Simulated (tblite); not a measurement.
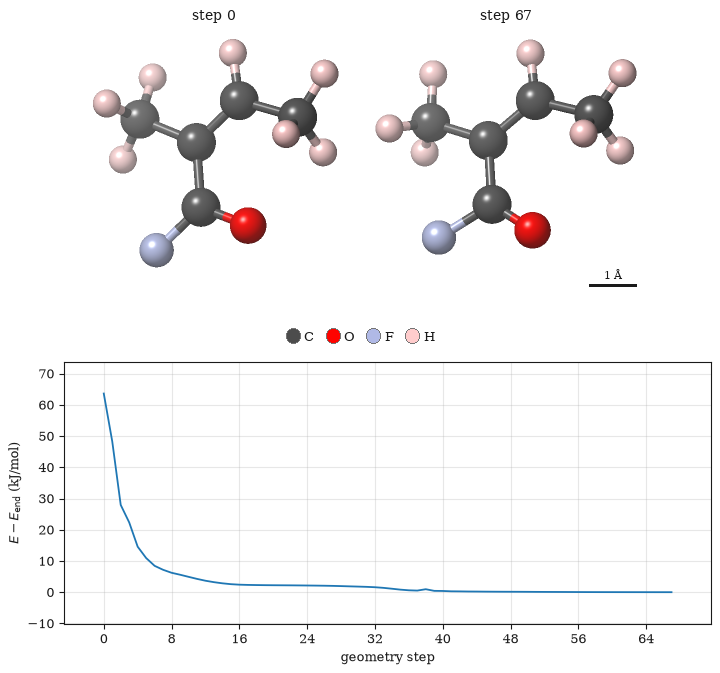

First and last geometry of a relaxation of C$_{5}$H$_{7}$FO, with the history of the run. A ball-and-stick model, seen from a free direction.

Computed with GFN2-xTB geometry optimisation, gas phase (tblite 0.8.0). 

> What do the curves and the structures tell?

It converged. The atom that moves furthest after the best rigid fit is an H atom (0.59 Å). Largest moves by element: H 0.59 Å, F 0.35 Å, O 0.20 Å, C 0.13 Å. Some distances before and after: C–O 1.259 → 1.188 Å, C–H 1.119 → 1.086 Å, C–C 1.312 → 1.344 Å, C–F 1.346 → 1.373 Å. Among the angles between lasting bonds that change: C–C–F 123.8° → 111.7°, C–C–O 119.5° → 130.4°, H–C–H 113.2° → 106.0°. Among other motions, groups turn about C–C by about 30°. After 67 geometry steps the energy has fallen by 63.6 kJ/mol.

| step | E − E(0), kJ/mol |
| --- | --- |
| 0 | 0.00 |
| 1 | -15.33 |
| 2 | -35.67 |
| 3 | -41.28 |
| 4 | -49.05 |
| 5 | -52.68 |
| 6 | -55.18 |
| 7 | -56.45 |
| 8 | -57.41 |
| 9 | -58.03 |
| 10 | -58.70 |
| 13 | -60.41 |
| 16 | -61.21 |
| 19 | -61.37 |
| 22 | -61.43 |
| 25 | -61.51 |
| 28 | -61.67 |
| 31 | -61.91 |
| 34 | -62.51 |
| 37 | -63.11 |
| 40 | -63.23 |
| 43 | -63.40 |
| 46 | -63.46 |
| 49 | -63.49 |
| 52 | -63.54 |
| 55 | -63.57 |
| 58 | -63.60 |
| 61 | -63.61 |
| 64 | -63.62 |
| 67 | -63.62 |
